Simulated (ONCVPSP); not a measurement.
## Run report: Ti, pseudopotential generation

System: titanium (Ti, Z = 22), core [Ar], reference valence 3d2 4s2, valence charge 4.
Method: ONCV potential, BLYP, scalar-relativistic, made with ONCVPSP 4.0.1.

**The input**
```
# ATOM AND REFERENCE CONFIGURATION
# atsym  z   nc   nv     iexc    psfile
  Ti 22.00    5    2  -106131      upf
#
#   n    l    f
    1    0    2.00
    2    0    2.00
    2    1    6.00
    3    0    2.00
    3    1    6.00
    3    2    2.00
    4    0    2.00
#
# PSEUDOPOTENTIAL AND OPTIMIZATION
# lmax
    2
#
#   l,   rc,      ep,       ncon, nbas, qcut
    0    2.40    0.00    4    8    2.60
    1    2.20    0.19    5    8    4.00
    2    2.25    0.00    4    9    6.50
#
# LOCAL POTENTIAL
# lloc, lpopt,  rc(5),   dvloc0
    4    1    2.10    2.00
#
# VANDERBILT-KLEINMAN-BYLANDER PROJECTORs
# l, nproj, debl
    0    2    2.20
    1    2    1.00
    2    2    1.70
#
# MODEL CORE CHARGE
# icmod, fcfact, rcfact
    3    3.00    1.60
#
# LOG DERIVATIVE ANALYSIS
# epsh1, epsh2, depsh
   -2.00    5.00    0.02
#
# OUTPUT GRID
# rlmax, drl
    6.00    0.01
#
# TEST CONFIGURATIONS
# ncnf
    4
# nvcnf
#   n    l    f
    2
    3    2    2.00
    4    0    1.00
#
    2
    3    2    2.00
    4    0    0.00
#
    2
    3    2    1.00
    4    0    0.00
#
    2
    3    2    3.00
    4    0    1.00
#
```

Launched with:
```bash
oncvpsp.x < Ti.dat > Ti.out
```

**The program's output (extracts)**
```
ONCVPSP  (Optimized Norm-Conservinng Vanderbilt PSeudopotential)
scalar-relativistic version 4.0.1

#   n    l    f        energy (Ha)
    1    0    2.00    -1.7899829E+02
    2    0    2.00    -1.9729175E+01
    2    1    6.00    -1.6330961E+01
    3    0    2.00    -2.2906745E+00
    3    1    6.00    -1.4196765E+00
    3    2    2.00    -1.5200401E-01
    4    0    2.00    -1.5934098E-01

Reference configufation results
  iterations    31
  all-electron total energy (Ha)   -8.53832958D+02

Begin loop to  construct optimized pseudo wave functions
and semi-local pseudopoentials for all angular momenta

   Wellstate for l =  0  n =  6
     eigenvalue =   2.0407
     asymptotic potential =   2.5407
     half-point radius =  4.4080

Calculating optimized projector #   1

 for l=   0

    Fraction of norm inside rc  0.197716
    Optimizing pswf for qcut=   2.60 a_B^-1,  ecut=   3.37 Ha
    Residual kinetic energy error=  2.04D-04 Ha

    Energy error per electron        Cutoff
         Ha          eV             Ha
         0.01000     0.27211        1.55
         0.00100     0.02721        2.66
         0.00010     0.00272        4.48
         0.00001     0.00027       24.56

Calculating optimized projector #   2

 for l=   0

    Fraction of norm inside rc  0.149221
    Optimizing pswf for qcut=   2.60 a_B^-1,  ecut=   3.37 Ha
    Residual kinetic energy error=  9.11D-02 Ha

    Energy error per electron        Cutoff
         Ha          eV             Ha
         0.01000     0.27211        6.67
         0.00100     0.02721       23.10
         0.00010     0.00272       40.56
         0.00001     0.00027       52.56

   Wellstate for l =  1  n =  4
     eigenvalue =   0.1900
     asymptotic potential =   0.6900
     half-point radius =  3.6758

   Wellstate for l =  1  n =  5
     eigenvalue =   1.1900
     asymptotic potential =   1.6900
     half-point radius =  4.1037

Calculating optimized projector #   1

 for l=   1

    Fraction of norm inside rc  0.202342
    Optimizing pswf for qcut=   4.00 a_B^-1,  ecut=   7.99 Ha
    Residual kinetic energy error=  1.84D-02 Ha
 ERROR pspot:  first pseudo wave function has node,          program will stop
 ERROR pspot: try changing psp parameters for this l
```

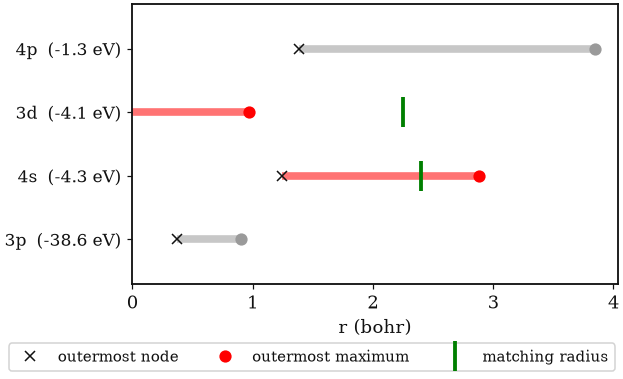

Fig. 1: Outer shells of the all-electron reference atom: each bar runs from the outermost node (or the nucleus) to the outermost maximum of u(r); the tick is the radius chosen for the pseudo-wave. Shells without a tick have no pseudo-wave of their own. Levels, nodes and maxima are from ld1.x, scalar-relativistic.

- Radii against the shells: 4s: 2.40 bohr, between node and maximum; 3d: 2.25 bohr, outside the maximum.

**Outcome**

| quantity | value |
| --- | --- |
| outcome | ended with an error |
| hardware | 1 CPU thread, shared host |
| wall time | 1.1 s |

**What went wrong**

The generator stopped with the message “ERROR pspot: first pseudo wave function has node, program will stop”. In words: the optimised pseudo-wave of the first projector has a node, so the radial equation cannot be inverted for a potential. It was at work on the p channel when it stopped.
